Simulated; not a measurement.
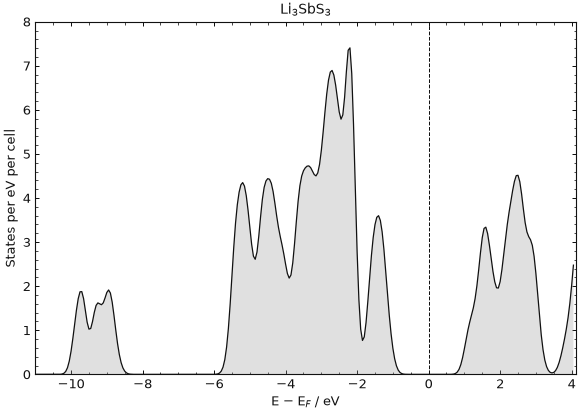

Density of states. Energies are counted from the Fermi level. The curve is built from the levels of the k mesh with Gaussians 0.3 eV wide, which also blur the band edges.

This input was run:

```
crystal:
  lattice:
    - [6.0515285643, -2.0247490231, -1.0760682442]
    - [6.0515285643, 2.0247490231, -1.0760682442]
    - [-2.0709326479, 0.0, 6.2100456757]
  atoms:
    - { symbol: Li, position: [0.0233654861, 0.0233654861, 0.9082145405] }
    - { symbol: Li, position: [0.6041127091, 0.6041127091, 0.7214672856] }
    - { symbol: Li, position: [0.7928936625, 0.7928936625, 0.4727870299] }
    - { symbol: Sb, position: [0.4111431523, 0.4111431523, 0.1576851537] }
    - { symbol: S, position: [0.601378682, 0.601378682, 0.1195627084] }
    - { symbol: S, position: [0.8184625967, 0.8184625967, 0.8555878496] }
    - { symbol: S, position: [-0.0013602886, -0.0013602886, 0.5146954323] }
kpoints:
  mp_grid: { grid: [8, 8, 6] }
  band_path:
    path:
      - [0.0, 0.0, 0.0]
      - [-0.2851434851, 0.2851434851, 0.0]
      - [-0.7148565149, -0.2851434851, 0.0]
      - [-0.5, -0.5, 0.0]
      - [-0.5, -0.5, 0.5]
      - [-0.746371984, -0.253628016, 0.5]
      - [-0.253628016, 0.253628016, 0.5]
      - [0.0, 0.0, 0.5]
      - [-0.5, 0.0, 0.5]
    npoints: 1
hamiltonian:
  xc: r2scan
  dispersion: rvv10
scf:
  occupations: { method: fermi_dirac, width: 0.03 }
  n_extra_bands: 5
output:
  forces: true
  stress: true
  eigenvalues: true
```

Launched with:
```bash
dft run input.yaml --threads 4 --pin off --max-ram 4608MiB --backend cpu --events-out ev --progress --plain --runs-dir out
```

Is there a gap at the Fermi level, and how wide?

Answer. There is a gap; over the k points computed it is 2.01 eV (indirect; the smallest direct gap is 2.17 eV).

How wide is the upper valence band?

Answer. The upper group of valence states starts about 4.6 eV under the valence-band top (which lies at −1.0 eV on this axis), with a gap beneath it; it holds about 18 electrons a cell.

Spin-orbit coupling is left out, which matters for Sb.

Time and hardware: the r2SCAN+rVV10 single point behind this (7 atoms in its input) needed 41 s (wall time) on 4 threads of Arm Neoverse V1, with a peak memory of 1.3 GiB. The host was shared, and the program was a development build.
